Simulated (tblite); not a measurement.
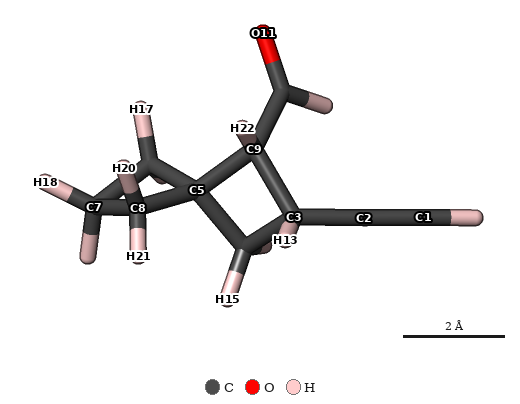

*The input geometry (stick view, seen at a tilt; atoms are numbered from 1 in the order of the input).*

Bond lengths as drawn: C–C 1.21 to 1.57 Å, C–H 1.05 to 1.12 Å and C–O 1.23 Å.

## Run report: C10H12O, geometry relaxation (part 1 of 2)

C10H12O, computed with GFN2-xTB geometry optimisation, gas phase (tblite 0.8.0).

**Input file**
```
{"job": {"xc": "GFN2-xTB", "basis": "xTB", "kind": "relax"}, "charge": 0, "multiplicity": 1}
C      3.645000     0.422200    -1.487900
C      2.471300     0.144400    -1.376200
C      1.087000    -0.209800    -1.228800
C      0.119600     0.972300    -0.875100
C     -0.595600    -0.018400     0.044600
C     -1.261200     0.499300     1.288800
C     -2.594400     0.419700     0.510100
C     -1.905800    -0.584200    -0.443900
C      0.629200    -0.920900     0.091800
C      1.516800    -0.835600     1.353900
O      1.394400    -1.524400     2.363100
H      4.662400     0.674300    -1.598300
H      0.714400    -0.752400    -2.106700
H      0.603700     1.795200    -0.337200
H     -0.458500     1.383200    -1.700000
H     -0.974200     1.501600     1.639700
H     -1.214900    -0.182700     2.148500
H     -3.448700     0.023400     1.077600
H     -2.883400     1.361700     0.038600
H     -2.076600    -1.633900    -0.163600
H     -2.155500    -0.455400    -1.502800
H      0.382500    -1.971800    -0.096600
H      2.337800    -0.080800     1.323200
```

The first line tells a small driver script what to run in tblite; the rest is the geometry in Å.

Run as:
```bash
OMP_NUM_THREADS=1 python <driver script> task.json out
```

**What the program printed**
```
step      E/eV     max force
  0    -856.46508    2.361
  1    -856.52243    3.820
  2    -856.60390    2.010
  3    -856.63491    2.087
  4    -856.67275    0.655
  5    -856.69234    0.563
  6    -856.70894    0.585
  7    -856.71950    0.259
  8    -856.72640    0.222
  9    -856.73308    0.255
 10    -856.73748    0.239
 11    -856.74066    0.154
 12    -856.74349    0.126
 13    -856.74676    0.191
 14    -856.75002    0.170
 15    -856.75237    0.099
 16    -856.75378    0.074
 17    -856.75479    0.088
 18    -856.75574    0.090
 19    -856.75680    0.075
 20    -856.75812    0.097
 21    -856.75970    0.103
 22    -856.76136    0.110
 23    -856.76286    0.088
 24    -856.76427    0.079
 25    -856.76586    0.100
 26    -856.76764    0.134
 27    -856.76931    0.122
 28    -856.77070    0.090
 29    -856.77194    0.093
 30    -856.77326    0.102
 31    -856.77467    0.120
 32    -856.77601    0.102
 33    -856.77722    0.079
 34    -856.77845    0.090
 35    -856.77978    0.113
 36    -856.78104    0.107
 37    -856.78204    0.074
 38    -856.78282    0.064
 39    -856.78355    0.073
 40    -856.78434    0.086
 41    -856.78519    0.083
 42    -856.78604    0.078
 43    -856.78682    0.080
 44    -856.78752    0.074
 45    -856.78815    0.061
 46    -856.78876    0.055
 47    -856.78938    0.055
 48    -856.79004    0.069
 49    -856.79069    0.055
 50    -856.79127    0.063
 51    -856.79182    0.078
 52    -856.79245    0.071
 53    -856.79356    0.098
 54    -856.79448    0.101
 55    -856.79567    0.090
 56    -856.79658    0.065
 57    -856.79736    0.065
 58    -856.79813    0.157
 59    -856.79881    0.082
 60    -856.79966    0.053
 61    -856.80028    0.049
 62    -856.80045    0.039
 63    -856.80045    0.039
 64    -856.80055    0.032
 65    -856.80080    0.135
 66    -856.80084    0.177
 67    -856.80104    0.052
 68    -856.80115    0.043
 69    -856.80133    0.076
 70    -856.80151    0.045
 71    -856.80162    0.023
 72    -856.80176    0.040
 73    -856.80189    0.051
 74    -856.80200    0.034
 75    -856.80210    0.028
 76    -856.80219    0.031
 77    -856.80227    0.034
 78    -856.80233    0.020
 79    -856.80237    0.014
 80    -856.80240    0.018
 81    -856.80244    0.023
 82    -856.80248    0.016
 83    -856.80252    0.015
 84    -856.80255    0.017
 85    -856.80259    0.017
 86    -856.80262    0.013
 87    -856.80264    0.015
 88    -856.80267    0.014
 89    -856.80270    0.017
 90    -856.80274    0.016
 91    -856.80278    0.017
 92    -856.80281    0.015
 93    -856.80283    0.011
 94    -856.80285    0.012
 95    -856.80287    0.012
 96    -856.80289    0.011
 97    -856.80291    0.010
 98    -856.80293    0.010
 99    -856.80296    0.013
100    -856.80298    0.013
101    -856.80301    0.012
102    -856.80303    0.012
103    -856.80305    0.014
104    -856.80308    0.014
105    -856.80312    0.012
106    -856.80315    0.009
107    -856.80316    0.009
108    -856.80318    0.009
109    -856.80319    0.008
110    -856.80321    0.010
111    -856.80322    0.011
112    -856.80323    0.010
113    -856.80325    0.010
114    -856.80327    0.009
115    -856.80328    0.008
116    -856.80330    0.009
117    -856.80331    0.009
118    -856.80334    0.012
119    -856.80337    0.013
120    -856.80340    0.011
121    -856.80343    0.010
122    -856.80345    0.010
123    -856.80348    0.009
124    -856.80350    0.009
125    -856.80352    0.010
126    -856.80354    0.009
127    -856.80355    0.008
128    -856.80356    0.012
129    -856.80357    0.011
130    -856.80357    0.009
131    -856.80358    0.016
132    -856.80359    0.006
133    -856.80360    0.006
134    -856.80360    0.007
135    -856.80361    0.008
136    -856.80362    0.008
137    -856.80362    0.007
138    -856.80363    0.006
139    -856.80364    0.006
140    -856.80365    0.006
141    -856.80365    0.005
142    -856.80365    0.005
143    -856.80366    0.005
144    -856.80366    0.005
145    -856.80367    0.006
146    -856.80367    0.004
147    -856.80368    0.004
```

**Trajectory as extended XYZ (Å, eV, eV/Å), 12 frames, from step=0 to step=147**
```
23
Properties=species:S:1:pos:R:3:forces:R:3 step=0 energy=-856.46508
C     3.6450    0.4222   -1.4879   -1.2270  -0.2710   0.1170
C     2.4713    0.1444   -1.3762    1.5040   0.1440  -0.1930
C     1.0870   -0.2098   -1.2288    0.1000   0.7690   0.5880
C     0.1196    0.9723   -0.8751    0.2020  -0.5180  -0.2710
C    -0.5956   -0.0184    0.0446    0.6310   0.2960   0.4970
C    -1.2612    0.4993    1.2888   -0.7480   0.8200   0.6400
C    -2.5944    0.4197    0.5101   -0.4040  -0.6540   0.6360
C    -1.9058   -0.5842   -0.4439   -0.9570   0.2480  -0.3430
C     0.6292   -0.9209    0.0918    1.1280  -0.7900  -0.0090
C     1.5168   -0.8356    1.3539   -0.3830  -0.7780   0.7210
O     1.3944   -1.5244    2.3631   -0.1050   1.1360  -2.0670
H     4.6624    0.6743   -1.5983   -0.2060  -0.0300   0.0320
H     0.7144   -0.7524   -2.1067    0.1690   0.0450   0.2170
H     0.6037    1.7952   -0.3372   -0.0040  -0.3240  -0.0830
H    -0.4585    1.3832   -1.7000   -0.0030  -0.0340  -0.0250
H    -0.9742    1.5016    1.6397    0.0220  -0.2720  -0.1400
H    -1.2149   -0.1827    2.1485   -0.0430   0.0820  -0.3650
H    -3.4487    0.0234    1.0776    0.1790   0.1840  -0.1980
H    -2.8834    1.3617    0.0386    0.1710  -0.2220   0.0300
H    -2.0766   -1.6339   -0.1636    0.0990   0.4090   0.0080
H    -2.1555   -0.4554   -1.5028    0.1800  -0.0910   0.1140
H     0.3825   -1.9718   -0.0966    0.0610  -0.0230   0.3300
H     2.3378   -0.0808    1.3232   -0.3680  -0.1280  -0.2340
23
Properties=species:S:1:pos:R:3:forces:R:3 step=13 energy=-856.74676
C     3.6692    0.4332   -1.4832    0.0100  -0.0100   0.0150
C     2.5196    0.1292   -1.3425   -0.0290  -0.0290  -0.0210
C     1.1242   -0.2065   -1.2158   -0.0180   0.0140   0.0840
C     0.1465    0.9385   -0.8706   -0.0200  -0.0290  -0.0110
C    -0.5856   -0.0170    0.0776    0.0060   0.0000  -0.0430
C    -1.3005    0.5237    1.3206    0.0990   0.0040  -0.0280
C    -2.6245    0.4044    0.5515    0.0040  -0.0470   0.0300
C    -1.9307   -0.5568   -0.4227    0.0210   0.0220  -0.0350
C     0.6504   -0.9601    0.0514   -0.0700  -0.0510   0.0440
C     1.4856   -0.8218    1.2789    0.0920   0.0290  -0.1650
O     1.3422   -1.4931    2.2623   -0.0200  -0.0420   0.1640
H     4.6810    0.6819   -1.6048   -0.0010   0.0110   0.0200
H     0.7915   -0.7477   -2.1077    0.0770   0.0560   0.0250
H     0.6343    1.7576   -0.3401    0.0000  -0.0660  -0.0460
H    -0.4378    1.3384   -1.6976    0.0280   0.0200   0.0060
H    -1.0072    1.5170    1.6522    0.0220   0.0390   0.0000
H    -1.2371   -0.1660    2.1609   -0.0140   0.0010  -0.0210
H    -3.4787    0.0177    1.0959   -0.0560  -0.0570   0.0700
H    -2.9030    1.3391    0.0696    0.0070   0.0110   0.0150
H    -2.0756   -1.6014   -0.1452   -0.0240   0.0710  -0.0370
H    -2.1354   -0.4269   -1.4838   -0.0440  -0.0280  -0.0050
H     0.4001   -2.0152   -0.0711   -0.0510  -0.0170  -0.0660
H     2.2667   -0.0413    1.2268   -0.0190   0.0980   0.0050
23
Properties=species:S:1:pos:R:3:forces:R:3 step=26 energy=-856.76764
C     3.6854    0.4259   -1.4398   -0.0120   0.0040   0.0110
C     2.5390    0.1082   -1.2998    0.0100  -0.0020  -0.0500
C     1.1400   -0.2274   -1.2107    0.0190  -0.0530  -0.0470
C     0.1630    0.9200   -0.8895    0.0030   0.0090  -0.0300
C    -0.5962   -0.0237    0.0443   -0.0170  -0.0080   0.0160
C    -1.2715    0.5200    1.3029   -0.0540   0.0400   0.0380
C    -2.6269    0.3901    0.5885   -0.0060   0.0140   0.0410
C    -1.9581   -0.5402   -0.4342   -0.0490   0.0240   0.0080
C     0.6242   -0.9828    0.0366    0.0380  -0.0340  -0.0220
C     1.4576   -0.7999    1.2568   -0.0290   0.0000   0.1310
O     1.3692   -1.4572    2.2586    0.0070  -0.0030  -0.0620
H     4.6924    0.6957   -1.5583   -0.0060  -0.0150   0.0400
H     0.8434   -0.7590   -2.1170   -0.0010  -0.0060  -0.0580
H     0.6536    1.7260   -0.3470    0.0010   0.0410   0.0060
H    -0.3919    1.3344   -1.7260   -0.0370   0.0200  -0.0610
H    -0.9667    1.5171    1.6113   -0.0100   0.0450   0.0270
H    -1.1789   -0.1604    2.1475    0.0090   0.0040  -0.0010
H    -3.4456   -0.0321    1.1669    0.0240   0.0000  -0.0030
H    -2.9511    1.3304    0.1432    0.0200  -0.0530   0.0310
H    -2.1101   -1.5888   -0.1843    0.0230  -0.0090  -0.0160
H    -2.2019   -0.3846   -1.4826    0.0090   0.0290  -0.0360
H     0.3613   -2.0317   -0.0913    0.0200  -0.0830  -0.0090
H     2.1652    0.0470    1.1867    0.0370   0.0350   0.0470
23
Properties=species:S:1:pos:R:3:forces:R:3 step=40 energy=-856.78434
C     3.6910    0.4095   -1.3713    0.0090   0.0020   0.0140
C     2.5418    0.0794   -1.3105    0.0000   0.0050   0.0030
C     1.1422   -0.2551   -1.2470   -0.0180   0.0030   0.0150
C     0.1684    0.9030   -0.9455    0.0100   0.0020  -0.0010
C    -0.5956   -0.0189    0.0119   -0.0170   0.0430  -0.0220
C    -1.2351    0.5321    1.2923    0.0260   0.0070  -0.0190
C    -2.6174    0.3629    0.6462    0.0080  -0.0010   0.0270
C    -1.9777   -0.5117   -0.4432   -0.0080   0.0150   0.0110
C     0.6215   -0.9896    0.0123   -0.0690   0.0090   0.0180
C     1.4217   -0.7679    1.2533    0.0230  -0.0230  -0.0800
O     1.3897   -1.4779    2.2201    0.0240  -0.0190   0.0300
H     4.7014    0.6839   -1.4233    0.0260  -0.0090  -0.0030
H     0.8517   -0.7961   -2.1503    0.0150  -0.0120  -0.0070
H     0.6710    1.7156   -0.4216   -0.0540   0.0310  -0.0260
H    -0.3860    1.3024   -1.7934    0.0040  -0.0080   0.0390
H    -0.9485    1.5446    1.5723    0.0120  -0.0130   0.0000
H    -1.0862   -0.1320    2.1427    0.0050   0.0340  -0.0080
H    -3.3776   -0.1099    1.2619   -0.0150  -0.0300  -0.0040
H    -3.0092    1.2992    0.2548   -0.0070  -0.0100  -0.0120
H    -2.1276   -1.5755   -0.2663    0.0270   0.0120   0.0020
H    -2.2547   -0.2787   -1.4705    0.0360  -0.0170   0.0010
H     0.3748   -2.0466   -0.0989   -0.0070   0.0100   0.0150
H     2.0358    0.1545    1.2368   -0.0280  -0.0300   0.0070
23
Properties=species:S:1:pos:R:3:forces:R:3 step=53 energy=-856.79356
C     3.6994    0.3872   -1.3064    0.0080  -0.0080  -0.0020
C     2.5443    0.0732   -1.2795    0.0270   0.0150   0.0040
C     1.1419   -0.2544   -1.2513    0.0230   0.0000  -0.0250
C     0.1613    0.9062   -0.9865   -0.0100   0.0060   0.0120
C    -0.5970    0.0097   -0.0053   -0.0030  -0.0410   0.0130
C    -1.2134    0.5656    1.2823   -0.0570   0.0010  -0.0030
C    -2.6098    0.3412    0.6839   -0.0660  -0.0120  -0.0170
C    -1.9778   -0.4912   -0.4423   -0.0160  -0.0030   0.0000
C     0.5959   -0.9820    0.0035    0.0630   0.0000  -0.0130
C     1.4101   -0.7817    1.2365    0.0050  -0.0330   0.0920
O     1.4586   -1.5472    2.1610    0.0230   0.0260  -0.0710
H     4.7161    0.6423   -1.3375    0.0090   0.0010   0.0070
H     0.8792   -0.8017   -2.1591   -0.0030  -0.0190  -0.0040
H     0.6393    1.7533   -0.4985    0.0270   0.0230  -0.0070
H    -0.4045    1.2566   -1.8468    0.0060   0.0320  -0.0130
H    -0.9513    1.5918    1.5325    0.0030   0.0030  -0.0080
H    -1.0189   -0.0741    2.1421    0.0140   0.0360  -0.0020
H    -3.3208   -0.1853    1.3144   -0.0110  -0.0030   0.0370
H    -3.0686    1.2597    0.3247    0.0040   0.0010  -0.0090
H    -2.1017   -1.5638   -0.3010   -0.0190   0.0220   0.0070
H    -2.2669   -0.2303   -1.4594   -0.0280  -0.0140   0.0150
H     0.3310   -2.0342   -0.1100    0.0060   0.0050  -0.0090
H     1.9489    0.1860    1.2655   -0.0040  -0.0360  -0.0050
```

Timing: the GFN2-xTB geometry optimisation behind this (23 atoms in its input) needed 4.7 s (wall time) on one thread of Intel Xeon at 2.5 GHz. The host was shared with other jobs, which can slow a run.
